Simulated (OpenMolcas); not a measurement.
## Run report: BF4 (charge −1), single-point calculation (part 1 of 3)

The run: single-point calculation of BF4, charge −1. Method and program: NEVPT2/ANO-R1, sfX2C (OpenMolcas 26.06).

The geometry comes from this level: PBE0-D4/def2-TZVPD.

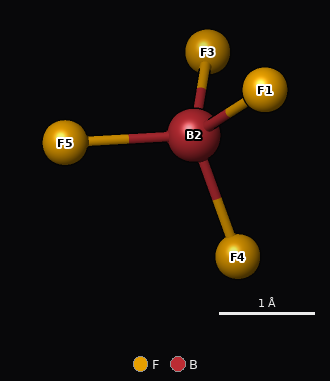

Figure 1. The structure (ball-and-stick view, seen at a tilt; atoms are numbered from 1 in the order of the input). Bond lengths as drawn: B–F 1.41 Å.

### Input file
```
* BF4 NEVPT2

&GATEWAY
 COORD = geom.xyz
 BASIS = ANO-R1
 GROUP = NoSym

&SEWARD

&RASSCF
 FILEORB = $CurrDir/step2.RasOrb
 SPIN = 1
 NACTEL = 10 0 0
 INACTIVE = 16
 RAS2 = 10
 ORBLISTING = Few

&CASPT2
 PC-NEVPT2
```

### File geom.xyz
```
5

F     -0.057100    -0.040200     1.404000
B      0.000000     0.000000     0.000100
F      0.948900    -0.931000    -0.457200
F     -1.262500    -0.319100    -0.529700
F      0.370700     1.290300    -0.417200
```

Machine: 1 thread of Intel Xeon (Granite Rapids), 64 GiB of memory available, shared host.

Command:
```bash
export MOLCAS_MEM=1860
pymolcas step16.input > step16.log
```

### The program's output
```
--- Start Module: gateway ---

                                              &GATEWAY

                       available to each process: 1.9 GB of memory, 1 thread

++    Symmetry information:
      ---------------------

                    Character Table for C1

                             E
                    a        1  x, y, xy, Rz, z, xz, Ry, yz, Rx, I
--

++    Basis set information:
      ----------------------

      Basis set label: F.ANO-R...3S2P1D.

      Electronic valence basis set:
      ------------------
      Associated Effective Charge   9.000000 au
      Associated Actual Charge      9.000000 au
      Nuclear Model: Finite nucleus - Gaussian distribution
        Gaussian exponent, Xi/bohr**(-2):  5.35469E+08

      Shell  nPrim  nBasis  Cartesian Spherical Contaminant
         s      13       3        X
         p       8       2        X
         d       4       1                 X

      Basis set label: B.ANO-R...3S2P1D.

      Electronic valence basis set:
      ------------------
      Associated Effective Charge   5.000000 au
      Associated Actual Charge      5.000000 au
      Nuclear Model: Finite nucleus - Gaussian distribution
        Gaussian exponent, Xi/bohr**(-2):  7.11787E+08

      Shell  nPrim  nBasis  Cartesian Spherical Contaminant
         s      12       3        X
         p       7       2        X
         d       3       1                 X

      Basis set label: F.ANO-R...3S2P1D.

      Electronic valence basis set:
      ------------------
      Associated Effective Charge   9.000000 au
      Associated Actual Charge      9.000000 au
      Nuclear Model: Finite nucleus - Gaussian distribution
        Gaussian exponent, Xi/bohr**(-2):  5.35469E+08

      Shell  nPrim  nBasis  Cartesian Spherical Contaminant
         s      13       3        X
         p       8       2        X
         d       4       1                 X
--

++    Molecular structure info:
      -------------------------

                    ************************************************
                    **** Cartesian Coordinates / bohr, angstrom ****
                    ************************************************

     Center  Label                x              y              z                     x              y              z
        1      F1              -0.107903      -0.075967       2.653175             -0.057100      -0.040200       1.404000
        2      B2               0.000000       0.000000       0.000189              0.000000       0.000000       0.000100
        3      F3               1.793161      -1.759335      -0.863983              0.948900      -0.931000      -0.457200
        4      F4              -2.385779      -0.603012      -1.000988             -1.262500      -0.319100      -0.529700
        5      F5               0.700521       2.438314      -0.788394              0.370700       1.290300      -0.417200

                    ***************************************
                    *    InterNuclear Distances / bohr    *
                    ***************************************

               1 F1            2 B2            3 F3            4 F4            5 F5
    1 F1       0.000000
    2 B2       2.656266        0.000000
    3 F3       4.337992        2.656592        0.000000
    4 F4       4.338134        2.656675        4.338133        0.000000
    5 F5       4.338151        2.656683        4.338183        4.338215        0.000000

                    *******************************************
                    *    InterNuclear Distances / angstrom    *
                    *******************************************

               1 F1            2 B2            3 F3            4 F4            5 F5
    1 F1       0.000000
    2 B2       1.405636        0.000000
    3 F3       2.295567        1.405808        0.000000
    4 F4       2.295642        1.405852        2.295641        0.000000
    5 F5       2.295651        1.405856        2.295667        2.295684        0.000000

                    **************************************
                    *    Valence Bond Angles / degree    *
                    **************************************
                          Atom centers                 Phi
                      1 F1       2 B2       3 F3       109.47
                      1 F1       2 B2       4 F4       109.48
                      1 F1       2 B2       5 F5       109.48
                      3 F3       2 B2       4 F4       109.47
                      3 F3       2 B2       5 F5       109.47
                      4 F4       2 B2       5 F5       109.47
--

            Nuclear Potential Energy            179.78666902 au

--- Stop Module: gateway /rc=_RC_ALL_IS_WELL_ ---

--- Start Module: seward ---

                                              &SEWARD

                       available to each process: 1.9 GB of memory, 1 thread

               SEWARD will generate:
                  Multipole Moment integrals up to order  2
                  Kinetic Energy integrals
                  Nuclear Attraction integrals (finite nuclei - Gaussian type)
                  One-Electron Hamiltonian integrals
                  Velocity integrals
                  Relativistic X2C integrals
                  Orbital angular momentum around ( -0.0000   0.0000  -0.0000 )
                  Velocity quadrupole around ( -0.0000   0.0000  -0.0000 )
                  Atomic mean-field integrals
                  Two-Electron Repulsion integrals

                   Integrals are discarded if absolute value <: 1.00E-14
                   Integral cutoff threshold is set to       <: 1.00E-16

            Nuclear Potential Energy            179.78666902 au

      Basis set specifications :
      Symmetry species         a
      Basis functions           70

--- Stop Module: seward /rc=_RC_ALL_IS_WELL_ ---
--- Module seward spent 3 seconds ---

--- Start Module: rasscf ---

                                              &RASSCF

                       available to each process: 1.9 GB of memory, 1 thread

      Header of the ONEINT file:
      --------------------------

      OrdInt status: non-squared

      Cartesian coordinates in angstrom:
      -----------------------------------------------------
      No.  Label        X            Y            Z
      -----------------------------------------------------
       1   F1        -0.05710000  -0.04020000   1.40400000
       2   B2         0.00000000   0.00000000   0.00010000
       3   F3         0.94890000  -0.93100000  -0.45720000
       4   F4        -1.26250000  -0.31910000  -0.52970000
       5   F5         0.37070000   1.29030000  -0.41720000
      -----------------------------------------------------
      Nuclear repulsion energy =  179.78666902

++    Wave function specifications:
      -----------------------------

      Number of closed shell electrons          32
      Number of electrons in active shells      10
      Max number of holes in RAS1 space          0
      Max nr of electrons in RAS3 space          0
      Number of inactive orbitals               16
      Number of active orbitals                 10
      Number of secondary orbitals              44
      Spin quantum number                      0.0
      State symmetry                             1
--

++    Orbital specifications:
      -----------------------

      Symmetry species                           1
                                                 a
      Frozen orbitals                            0
      Inactive orbitals                         16
      Active orbitals                           10
      RAS1 orbitals                              0
      RAS2 orbitals                             10
      RAS3 orbitals                              0
      Secondary orbitals                        44
      Deleted orbitals                           0
      Number of basis functions                 70
--

++    CI expansion specifications:
      ----------------------------

      Number of CSFs                         19404
      Number of spin combinations            31878
      Number of determinants                 63504
      Number of root(s) required                 1
      Root chosen for geometry opt.              1
      CI root used                               1

      highest root included in the CI            1
      max. size of the explicit Hamiltonian    200
--

++    Optimization specifications:
      ----------------------------

      RASSCF algorithm: Conventional
      Maximum number of macro iterations       200
      Maximum number of SX iterations          100
      Threshold for RASSCF energy            1.000E-08
      Threshold for max MO rotation          1.000E-01
      Threshold for max BLB element          1.000E-04
      Level shift parameter                  5.000E-01
      Make Quasi-Newton update
--

      The MO-coefficients are taken from the file:
      step2.RasOrb
      Title: RASSCF average (pseudo-natural) orbitals

      Total molecular charge   -1.00

      ************************************************************************************************************************
      *                                            Wave function control section                                             *
      ************************************************************************************************************************

                                         RASSCF iterations: Energy and convergence statistics
                                         ----------------------------------------------------

          iter iter root      energy       change     param      element    value   shift minimum  type update hh:mm:ss
 Nr of preliminary CI iterations:   5
        1   1    5    1  -423.36408278    0.00E+00  -4.92E-05   19  39 1 -2.54E-05   0.00   0.00    SX    NO    0:00:00
        2   1    5    1  -423.36408279   -4.56E-09   2.16E-05    9  47 1  5.35E-06   0.00   0.00    SX    NO    0:00:00
        3   1    4    1  -423.36408279   -5.81E-10  -1.71E-05   18  34 1  1.88E-06   0.00   0.00    SX    NO    0:00:00
        4   5    5    1  -423.36408357   -7.80E-07*  3.27E-05   20  33 1  1.95E-05   0.00   0.00    SX    NO    0:00:00
        5   1    5    1  -423.36408357   -2.81E-09  -2.04E-05    7  44 1 -7.86E-06   0.00   1.21    QN   YES    0:00:00
      Convergence after  5 iterations
        6   2    5    1  -423.36408357   -8.12E-10  -2.04E-05    9  47 1 -4.22E-06   0.00   1.21    QN   YES    0:00:00

      ************************************************************************************************************************
                                                      Wave function printout:
                       occupation of active orbitals, and spin coupling of open shells (u,d: Spin up or down)
      ************************************************************************************************************************

      Note: transformation to natural orbitals
      has been made, which may change the order of the CSFs.

      printout of CI-coefficients larger than  0.05 for root  1
      energy=    -423.364084
      conf/sym  1111111111     Coeff  Weight
             1  2222200000   0.98086 0.96208

      Natural orbitals and occupation numbers for root  1
      sym 1:   1.980696   1.988020   1.983401   1.986597   1.983877   0.021238   0.017494   0.009641   0.012543   0.016494

      ************************************************************************************************************************
      *                                                    Final results                                                     *
      ************************************************************************************************************************

++    Final optimization conditions:
      ------------------------------

      Average CI energy                            -423.36408357
      RASSCF energy for state  1                   -423.36408357
      Super-CI energy                                -0.00000000
      RASSCF energy change                            0.00000000
      Max change in MO coefficients              -4.490E-05
      Max non-diagonal density matrix element    -2.045E-05
      Maximum BLB matrix element                 -4.215E-06
      (orbital pair   9,  47 in symmetry   1)
      Norm of electronic gradient            1.084E-05
--

      Final state energy(ies):
      ------------------------

::    RASSCF root number  1 Total energy:   -423.36408357

++    Molecular orbitals:
      -------------------

      Pseudonatural active orbitals and approximate occupation numbers

      Molecular orbitals for symmetry species 1: a

      Orbital                 1         2         3         4         5         6         7         8         9        10
      Energy           -26.0641  -26.0518  -26.0517  -26.0478   -7.5005   -1.3392   -1.2670   -1.1777   -1.1759   -0.5070
      Occ. No.           2.0000    2.0000    2.0000    2.0000    2.0000    2.0000    2.0000    2.0000    2.0000    2.0000
```

Timing: the OpenMolcas run behind this (5 atoms in its input) took 15 s of wall time on one thread of Intel Xeon 6975P-C (Granite Rapids). The machine was shared with other jobs.
